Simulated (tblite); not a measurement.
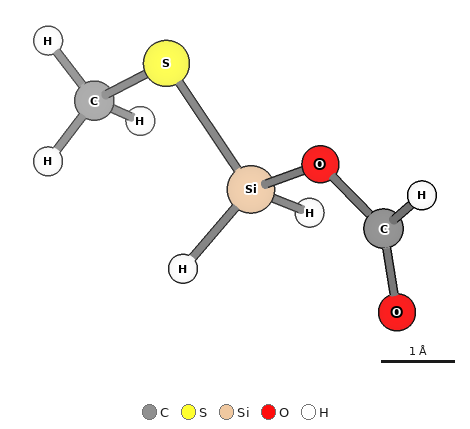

Figure 1. The starting structure (ball-and-stick view, seen at a tilt).

Geometry relaxation of C₂H₆O₂SSi

- system: C₂H₆O₂SSi, SMILES CS[SiH2]OC=O
- method: GFN2-xTB geometry optimisation, gas phase (tblite 0.8.0)

The program's output
```
step      E/eV     max force
  0    -558.20636    3.103
  1    -558.24672    3.559
  2    -558.30970    0.497
  3    -558.31769    0.326
  4    -558.32749    0.257
  5    -558.33183    0.261
  6    -558.34282    0.326
  7    -558.35136    0.368
  8    -558.36005    0.303
  9    -558.36587    0.252
 10    -558.36993    0.157
 11    -558.37300    0.187
 12    -558.37600    0.206
 13    -558.37811    0.141
 14    -558.37947    0.090
 15    -558.38057    0.116
 16    -558.38163    0.107
 17    -558.38241    0.076
 18    -558.38280    0.042
 19    -558.38297    0.040
 20    -558.38309    0.032
 21    -558.38319    0.028
 22    -558.38326    0.017
 23    -558.38329    0.013
 24    -558.38331    0.009
```

Trajectory as extended XYZ (Å, eV, eV/Å), 18 of the 25 frames kept, from step=0 to step=24
```
12
Properties=species:S:1:pos:R:3:forces:R:3 step=0 energy=-558.20636
C     2.6224    0.6030   -0.0031    0.2440  -0.1360  -0.3680
S     1.0904    1.1338    0.8115   -0.2410   0.1970   0.2910
Si   -0.3766   -0.1785   -0.0240    0.4480  -0.3340  -0.6010
O    -1.8406    0.2173    0.6465   -0.9380  -0.9360  -0.4930
C    -2.9805   -0.4337    0.3388    0.4910  -1.1690  -1.4140
O    -3.1211   -1.3451   -0.4706    0.7240   2.2640   1.9940
H     2.8333   -0.4400    0.2132   -0.1060  -0.0060   0.0290
H     2.5414    0.7463   -1.0804   -0.0770  -0.0380   0.1110
H     3.4519    1.2107    0.3621   -0.3240  -0.0020   0.0930
H    -0.4077    0.0592   -1.4865   -0.0860  -0.0810   0.4100
H     0.0022   -1.5692    0.2958   -0.1940   0.3110  -0.0290
H    -3.8140   -0.0044    0.9149    0.0580  -0.0680  -0.0230
12
Properties=species:S:1:pos:R:3:forces:R:3 step=1 energy=-558.24672
C     2.6259    0.6010   -0.0083    0.0330  -0.0790  -0.0930
S     1.0870    1.1366    0.8156   -0.1430   0.0700   0.1440
Si   -0.3702   -0.1833   -0.0326    0.0660  -0.0700  -0.1880
O    -1.8540    0.2039    0.6394    0.1130  -0.5590  -0.4300
C    -2.9735   -0.4504    0.3186    0.2130   2.7130   2.2930
O    -3.1107   -1.3128   -0.4421    0.0540  -2.0310  -1.8220
H     2.8318   -0.4401    0.2136   -0.0890  -0.0410   0.0210
H     2.5403    0.7458   -1.0788   -0.0800  -0.0180  -0.0560
H     3.4473    1.2107    0.3634   -0.2390   0.0280   0.0900
H    -0.4090    0.0581   -1.4806   -0.0720  -0.0530   0.1890
H    -0.0006   -1.5648    0.2953   -0.1330   0.1610  -0.0120
H    -3.8131   -0.0054    0.9146    0.2770  -0.1200  -0.1360
12
Properties=species:S:1:pos:R:3:forces:R:3 step=3 energy=-558.31769
C     2.6262    0.5991   -0.0107   -0.1080  -0.0270  -0.0090
S     1.0832    1.1383    0.8193   -0.0810  -0.0050   0.0530
Si   -0.3667   -0.1862   -0.0387    0.1060  -0.0490  -0.0950
O    -1.8504    0.1926    0.6309    0.2910  -0.1050  -0.1020
C    -2.9719   -0.4293    0.3340    0.0590  -0.0060  -0.0770
O    -3.1033   -1.3200   -0.4490    0.2070   0.1470   0.1120
H     2.8294   -0.4413    0.2141   -0.0820  -0.0480   0.0150
H     2.5382    0.7452   -1.0802   -0.0770  -0.0190  -0.0570
H     3.4410    1.2115    0.3658   -0.1810   0.0390   0.0830
H    -0.4110    0.0568   -1.4760   -0.0650  -0.0190   0.0150
H    -0.0042   -1.5607    0.2952   -0.0870   0.0430   0.0110
H    -3.8094   -0.0068    0.9133    0.0170   0.0480   0.0500
12
Properties=species:S:1:pos:R:3:forces:R:3 step=4 energy=-558.32749
C     2.6221    0.5971   -0.0121   -0.1520   0.0050   0.0190
S     1.0784    1.1389    0.8230   -0.0330  -0.0570  -0.0180
Si   -0.3609   -0.1895   -0.0451    0.1250   0.0090  -0.0020
O    -1.8372    0.1837    0.6234    0.0900   0.1090   0.0950
C    -2.9693   -0.4233    0.3350    0.2550  -0.0050  -0.0320
O    -3.0916   -1.3146   -0.4453    0.0320  -0.0510  -0.0620
H     2.8251   -0.4436    0.2150   -0.0850  -0.0100   0.0020
H     2.5342    0.7443   -1.0830   -0.0720  -0.0250   0.0090
H     3.4312    1.2134    0.3701   -0.1510   0.0200   0.0540
H    -0.4145    0.0556   -1.4734   -0.0410   0.0050  -0.1450
H    -0.0092   -1.5572    0.2956   -0.0200  -0.0910   0.0260
H    -3.8073   -0.0054    0.9148    0.0520   0.0930   0.0560
12
Properties=species:S:1:pos:R:3:forces:R:3 step=6 energy=-558.34282
C     2.6036    0.5941   -0.0124   -0.0640   0.0140   0.0260
S     1.0677    1.1356    0.8278   -0.0030  -0.0170  -0.0220
Si   -0.3420   -0.1943   -0.0565   -0.0390  -0.0170  -0.0220
O    -1.8086    0.1800    0.6202   -0.1520   0.2150   0.1920
C    -2.9478   -0.4149    0.3350    0.1750  -0.0020   0.0720
O    -3.0692   -1.3085   -0.4432   -0.0380  -0.0470  -0.0760
H     2.8105   -0.4475    0.2163   -0.0860   0.0500  -0.0130
H     2.5214    0.7406   -1.0862   -0.0710  -0.0200   0.0970
H     3.4019    1.2176    0.3812   -0.0840  -0.0220  -0.0110
H    -0.4233    0.0538   -1.4818    0.0130  -0.0040  -0.1690
H    -0.0183   -1.5605    0.2984    0.0610  -0.1770   0.0070
H    -3.7948    0.0032    0.9195    0.2890   0.0270  -0.0810
12
Properties=species:S:1:pos:R:3:forces:R:3 step=7 energy=-558.35136
C     2.5901    0.5924   -0.0118    0.0000   0.0140   0.0290
S     1.0608    1.1330    0.8302   -0.0230   0.0190  -0.0040
Si   -0.3308   -0.1977   -0.0642   -0.1770  -0.0660  -0.0440
O    -1.7925    0.1829    0.6227   -0.1730   0.1870   0.1530
C    -2.9307   -0.4108    0.3356    0.0710  -0.0040   0.0940
O    -3.0556   -1.3049   -0.4429   -0.0050   0.0110  -0.0320
H     2.7991   -0.4488    0.2168   -0.0770   0.0550  -0.0110
H     2.5115    0.7378   -1.0863   -0.0730  -0.0070   0.1090
H     3.3812    1.2199    0.3881   -0.0160  -0.0310  -0.0410
H    -0.4287    0.0526   -1.4912    0.0440  -0.0230  -0.1050
H    -0.0228   -1.5666    0.3004    0.0810  -0.1470  -0.0260
H    -3.7805    0.0095    0.9207    0.3470  -0.0070  -0.1220
12
Properties=species:S:1:pos:R:3:forces:R:3 step=8 energy=-558.36005
C     2.5755    0.5911   -0.0104    0.0460   0.0140   0.0350
S     1.0528    1.1304    0.8327   -0.0820   0.0320   0.0040
Si   -0.3227   -0.2027   -0.0729   -0.2730  -0.1030  -0.0410
O    -1.7780    0.1901    0.6284   -0.1030   0.0970   0.0550
C    -2.9110   -0.4074    0.3372   -0.0330   0.0020   0.0750
O    -3.0411   -1.3005   -0.4430    0.0720   0.0700   0.0190
H     2.7855   -0.4493    0.2172   -0.0580   0.0300   0.0030
H     2.4994    0.7347   -1.0844   -0.0740   0.0130   0.0810
H     3.3591    1.2218    0.3946    0.0740  -0.0250  -0.0560
H    -0.4335    0.0508   -1.5033    0.0660  -0.0510  -0.0060
H    -0.0260   -1.5759    0.3019    0.0780  -0.0630  -0.0710
H    -3.7589    0.0164    0.9201    0.2860  -0.0180  -0.0980
12
Properties=species:S:1:pos:R:3:forces:R:3 step=10 energy=-558.36993
C     2.5627    0.5910   -0.0066    0.0050   0.0210   0.0420
S     1.0399    1.1283    0.8340   -0.1410  -0.0300  -0.0380
Si   -0.3283   -0.2121   -0.0818   -0.1090  -0.0560   0.0060
O    -1.7687    0.2027    0.6371    0.0450  -0.0180  -0.0500
C    -2.8918   -0.4047    0.3411   -0.0300   0.0240  -0.0220
O    -3.0235   -1.2940   -0.4431    0.1480   0.0470   0.0240
H     2.7696   -0.4488    0.2181   -0.0270  -0.0190   0.0320
H     2.4839    0.7327   -1.0786   -0.0650   0.0360   0.0130
H     3.3433    1.2226    0.3978    0.1320  -0.0060  -0.0410
H    -0.4345    0.0461   -1.5156    0.0510  -0.0770   0.0780
H    -0.0247   -1.5880    0.2989    0.0320   0.0400  -0.1090
H    -3.7267    0.0235    0.9168   -0.0420   0.0370   0.0660
12
Properties=species:S:1:pos:R:3:forces:R:3 step=11 energy=-558.37300
C     2.5600    0.5917   -0.0044   -0.0240   0.0230   0.0350
S     1.0328    1.1272    0.8332   -0.1060  -0.0470  -0.0510
Si   -0.3342   -0.2164   -0.0840    0.0240  -0.0230   0.0140
O    -1.7666    0.2063    0.6386    0.0540  -0.0100  -0.0330
C    -2.8875   -0.4031    0.3423    0.0010   0.0350  -0.0390
O    -3.0153   -1.2913   -0.4429    0.1250   0.0070   0.0000
H     2.7646   -0.4488    0.2191   -0.0220  -0.0130   0.0370
H     2.4779    0.7332   -1.0761   -0.0550   0.0350   0.0090
H     3.3433    1.2224    0.3972    0.1000  -0.0120  -0.0320
H    -0.4329    0.0427   -1.5169    0.0340  -0.0770   0.0590
H    -0.0229   -1.5906    0.2950    0.0150   0.0330  -0.1040
H    -3.7179    0.0261    0.9169   -0.1470   0.0480   0.1060
12
Properties=species:S:1:pos:R:3:forces:R:3 step=13 energy=-558.37811
C     2.5523    0.5937    0.0010   -0.0350   0.0090   0.0050
S     1.0152    1.1231    0.8300    0.0390   0.0010  -0.0160
Si   -0.3399   -0.2254   -0.0888    0.1380   0.0240   0.0140
O    -1.7589    0.2124    0.6402   -0.0010   0.0410   0.0300
C    -2.8785   -0.3967    0.3437    0.0120   0.0480   0.0040
O    -2.9930   -1.2857   -0.4423    0.0190  -0.0140  -0.0060
H     2.7531   -0.4491    0.2229   -0.0180   0.0280   0.0290
H     2.4635    0.7355   -1.0710   -0.0270   0.0210   0.0250
H     3.3447    1.2212    0.3951   -0.0050  -0.0360  -0.0190
H    -0.4294    0.0323   -1.5177    0.0060  -0.0630  -0.0320
H    -0.0198   -1.5949    0.2829    0.0080  -0.0480  -0.0700
H    -3.7083    0.0330    0.9221   -0.1360  -0.0110   0.0350
12
Properties=species:S:1:pos:R:3:forces:R:3 step=14 energy=-558.37947
C     2.5490    0.5944    0.0026   -0.0170   0.0010  -0.0060
S     1.0107    1.1219    0.8289    0.0770   0.0420   0.0210
Si   -0.3379   -0.2277   -0.0901    0.0770   0.0240   0.0120
O    -1.7557    0.2147    0.6410   -0.0130   0.0420   0.0290
C    -2.8756   -0.3936    0.3440    0.0030   0.0370   0.0280
O    -2.9852   -1.2839   -0.4419   -0.0160   0.0130   0.0160
H     2.7491   -0.4486    0.2248   -0.0170   0.0300   0.0220
H     2.4583    0.7366   -1.0690   -0.0180   0.0140   0.0200
H     3.3445    1.2201    0.3943   -0.0270  -0.0330  -0.0120
H    -0.4284    0.0277   -1.5186    0.0040  -0.0560  -0.0500
H    -0.0189   -1.5971    0.2776    0.0120  -0.0690  -0.0570
H    -3.7087    0.0348    0.9245   -0.0660  -0.0450  -0.0230
12
Properties=species:S:1:pos:R:3:forces:R:3 step=16 energy=-558.38163
C     2.5439    0.5954    0.0046    0.0180  -0.0070  -0.0150
S     1.0089    1.1232    0.8290    0.0480   0.0710   0.0640
Si   -0.3324   -0.2293   -0.0909   -0.0520   0.0100   0.0100
O    -1.7518    0.2204    0.6434    0.0040   0.0130  -0.0020
C    -2.8720   -0.3878    0.3459   -0.0050   0.0010   0.0370
O    -2.9757   -1.2799   -0.4399   -0.0370   0.0460   0.0380
H     2.7427   -0.4465    0.2288   -0.0120  -0.0040   0.0080
H     2.4503    0.7392   -1.0656   -0.0060  -0.0010  -0.0170
H     3.3436    1.2168    0.3923   -0.0140   0.0010   0.0070
H    -0.4264    0.0175   -1.5222    0.0080  -0.0430  -0.0170
H    -0.0169   -1.6039    0.2664    0.0060  -0.0310  -0.0410
H    -3.7131    0.0343    0.9262    0.0420  -0.0560  -0.0730
12
Properties=species:S:1:pos:R:3:forces:R:3 step=17 energy=-558.38241
C     2.5426    0.5958    0.0051    0.0190  -0.0050  -0.0110
S     1.0099    1.1256    0.8304    0.0070   0.0450   0.0530
Si   -0.3313   -0.2294   -0.0905   -0.0570   0.0100   0.0120
O    -1.7509    0.2233    0.6446    0.0140  -0.0010  -0.0090
C    -2.8709   -0.3855    0.3475    0.0020  -0.0120   0.0210
O    -2.9736   -1.2777   -0.4384   -0.0290   0.0310   0.0240
H     2.7402   -0.4456    0.2307   -0.0100  -0.0200   0.0000
H     2.4473    0.7403   -1.0645   -0.0010  -0.0080  -0.0290
H     3.3436    1.2153    0.3914    0.0010   0.0170   0.0140
H    -0.4252    0.0123   -1.5241    0.0090  -0.0350   0.0120
H    -0.0156   -1.6076    0.2607   -0.0030   0.0080  -0.0340
H    -3.7149    0.0326    0.9252    0.0480  -0.0300  -0.0510
12
Properties=species:S:1:pos:R:3:forces:R:3 step=18 energy=-558.38280
C     2.5423    0.5960    0.0051    0.0100   0.0000  -0.0060
S     1.0106    1.1275    0.8319   -0.0140   0.0120   0.0270
Si   -0.3317   -0.2292   -0.0899   -0.0240   0.0150   0.0140
O    -1.7505    0.2249    0.6452    0.0120  -0.0050  -0.0050
C    -2.8703   -0.3845    0.3488    0.0090  -0.0150   0.0020
O    -2.9733   -1.2763   -0.4374   -0.0170   0.0050   0.0040
H     2.7389   -0.4455    0.2316   -0.0100  -0.0190  -0.0050
H     2.4458    0.7408   -1.0644    0.0020  -0.0120  -0.0240
H     3.3439    1.2148    0.3911    0.0050   0.0190   0.0130
H    -0.4243    0.0090   -1.5249    0.0080  -0.0280   0.0250
H    -0.0150   -1.6093    0.2571   -0.0090   0.0300  -0.0280
H    -3.7152    0.0311    0.9239    0.0280  -0.0020  -0.0160
12
Properties=species:S:1:pos:R:3:forces:R:3 step=20 energy=-558.38309
C     2.5425    0.5961    0.0049   -0.0070   0.0030   0.0020
S     1.0104    1.1289    0.8339   -0.0020  -0.0150  -0.0040
Si   -0.3327   -0.2282   -0.0889    0.0220   0.0200   0.0110
O    -1.7500    0.2256    0.6455   -0.0040  -0.0040   0.0070
C    -2.8693   -0.3846    0.3495    0.0050  -0.0070  -0.0110
O    -2.9739   -1.2755   -0.4369    0.0000  -0.0180  -0.0130
H     2.7376   -0.4461    0.2317   -0.0090   0.0020  -0.0080
H     2.4451    0.7403   -1.0653    0.0030  -0.0110   0.0020
H     3.3441    1.2154    0.3915   -0.0050   0.0040   0.0010
H    -0.4235    0.0058   -1.5241    0.0050  -0.0170   0.0140
H    -0.0151   -1.6087    0.2538   -0.0070   0.0220  -0.0170
H    -3.7139    0.0305    0.9226    0.0000   0.0190   0.0160
12
Properties=species:S:1:pos:R:3:forces:R:3 step=21 energy=-558.38319
C     2.5423    0.5962    0.0048   -0.0100   0.0030   0.0030
S     1.0102    1.1291    0.8347    0.0110  -0.0120  -0.0080
Si   -0.3325   -0.2273   -0.0883    0.0220   0.0160   0.0070
O    -1.7497    0.2257    0.6457   -0.0110  -0.0050   0.0080
C    -2.8688   -0.3849    0.3495   -0.0030  -0.0020  -0.0100
O    -2.9740   -1.2756   -0.4370    0.0060  -0.0160  -0.0110
H     2.7367   -0.4464    0.2316   -0.0070   0.0100  -0.0070
H     2.4448    0.7398   -1.0657    0.0030  -0.0080   0.0120
H     3.3438    1.2158    0.3918   -0.0100  -0.0040  -0.0050
H    -0.4231    0.0040   -1.5234    0.0050  -0.0090   0.0030
H    -0.0155   -1.6078    0.2520   -0.0030   0.0090  -0.0090
H    -3.7133    0.0308    0.9224   -0.0020   0.0170   0.0170
12
Properties=species:S:1:pos:R:3:forces:R:3 step=23 energy=-558.38329
C     2.5416    0.5964    0.0049   -0.0050  -0.0010   0.0020
S     1.0105    1.1291    0.8355    0.0110   0.0060   0.0030
Si   -0.3315   -0.2257   -0.0873   -0.0020   0.0020   0.0000
O    -1.7496    0.2255    0.6462   -0.0060  -0.0070   0.0010
C    -2.8685   -0.3851    0.3491   -0.0090   0.0000  -0.0030
O    -2.9736   -1.2760   -0.4373    0.0050  -0.0020   0.0000
H     2.7354   -0.4462    0.2312   -0.0010   0.0050  -0.0020
H     2.4445    0.7390   -1.0657    0.0000  -0.0010   0.0070
H     3.3431    1.2160    0.3918   -0.0060  -0.0050  -0.0050
H    -0.4224    0.0015   -1.5227    0.0040   0.0010  -0.0060
H    -0.0158   -1.6067    0.2495    0.0030  -0.0040   0.0010
H    -3.7126    0.0316    0.9229    0.0040   0.0050   0.0040
12
Properties=species:S:1:pos:R:3:forces:R:3 step=24 energy=-558.38331
C     2.5415    0.5964    0.0050   -0.0020  -0.0010   0.0000
S     1.0109    1.1292    0.8356    0.0030   0.0070   0.0050
Si   -0.3314   -0.2255   -0.0872   -0.0050   0.0000  -0.0010
O    -1.7498    0.2254    0.6463   -0.0010  -0.0050  -0.0010
C    -2.8686   -0.3852    0.3490   -0.0050  -0.0010  -0.0010
O    -2.9735   -1.2762   -0.4374    0.0020   0.0010   0.0010
H     2.7352   -0.4461    0.2311    0.0000  -0.0010   0.0000
H     2.4445    0.7389   -1.0655   -0.0010   0.0000   0.0010
H     3.3429    1.2159    0.3917   -0.0010  -0.0020  -0.0030
H    -0.4222    0.0012   -1.5227    0.0040   0.0020  -0.0040
H    -0.0158   -1.6067    0.2492    0.0040  -0.0020   0.0020
H    -3.7125    0.0319    0.9231    0.0040   0.0020   0.0000
```

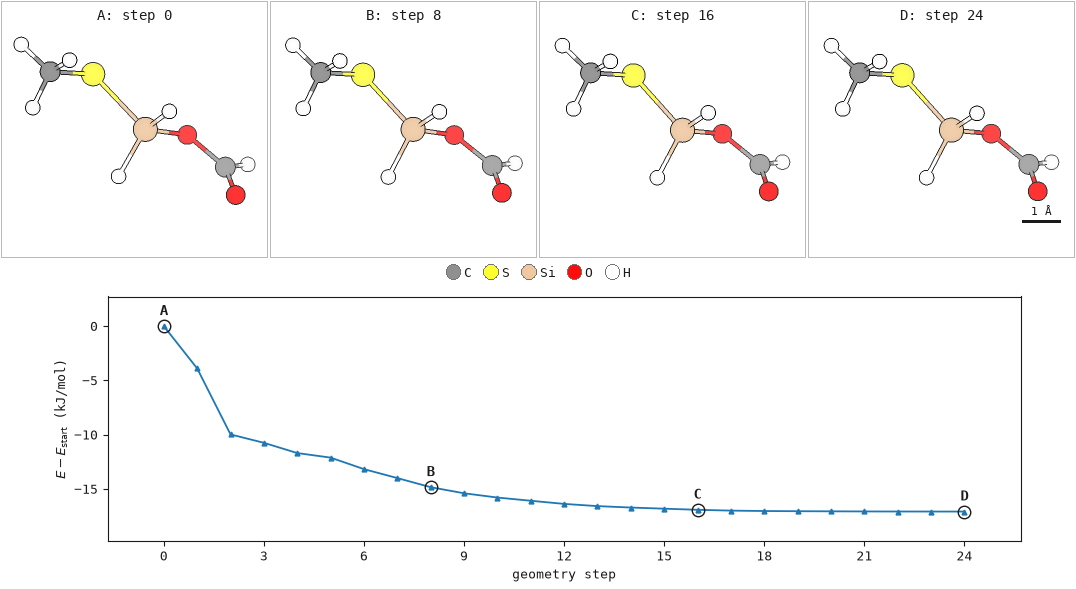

Figure 2. Frames of the relaxation (ball-and-stick view, seen at a tilt) above the curves, on which the letters mark them (steps are counted from 0).

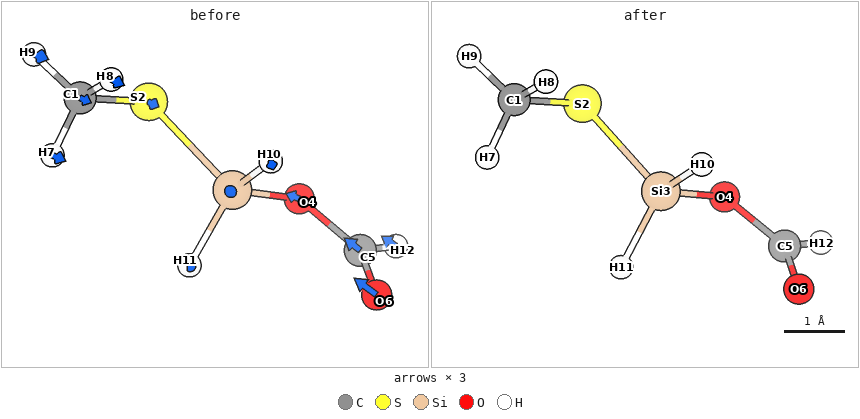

Figure 3. Before (left) and after (right) the relaxation, at one scale (ball-and-stick view, seen at a tilt). The blue arrows give the displacements, magnified 3 times. The atom that moves furthest after the best rigid fit is O6 (0.17 Å). Largest moves by element: O 0.17 Å, C 0.12 Å, H 0.11 Å, Si 0.09 Å, S 0.08 Å. Among the contacts that change: O4–C5 1.348 → 1.309 Å, C5–O6 1.227 → 1.193 Å, Si3–H10 1.482 → 1.456 Å, S2–Si3 2.138 → 2.119 Å. Among the angles that change: S2–Si3–O4 107.5° → 100.1°, C1–S2–Si3 103.0° → 98.4°, S2–Si3–H10 107.6° → 111.7°. After 24 geometry steps the energy has fallen by 17.1 kJ/mol. The largest force component goes from 2.3 to 0.007 eV/Å. (Atoms are counted from 1 in the order of the input.)

This output came from the following input.

Input file
```
{"job": {"kind": "relax", "xc": "GFN2-xTB", "basis": "xTB"}, "charge": 0, "multiplicity": 1}
C      2.622400     0.603000    -0.003100
S      1.090400     1.133800     0.811500
Si    -0.376600    -0.178500    -0.024000
O     -1.840600     0.217300     0.646500
C     -2.980500    -0.433700     0.338800
O     -3.121100    -1.345100    -0.470600
H      2.833300    -0.440000     0.213200
H      2.541400     0.746300    -1.080400
H      3.451900     1.210700     0.362100
H     -0.407700     0.059200    -1.486500
H      0.002200    -1.569200     0.295800
H     -3.814000    -0.004400     0.914900
```

The first line tells a small driver script what to run in tblite; the rest is the geometry in Å.

Launched with:
```bash
OMP_NUM_THREADS=1 python <driver script> task.json out
```

Key numbers

- outcome: converged
- total energy: −558.3833 eV
- hardware: 1 CPU thread, shared host
- peak memory: 0.18 GiB

Timing: the GFN2-xTB geometry optimisation behind this (12 atoms in its input) took 0.14 s of wall time on one thread of Arm Neoverse V1. The machine was shared with other jobs, which can slow a run.
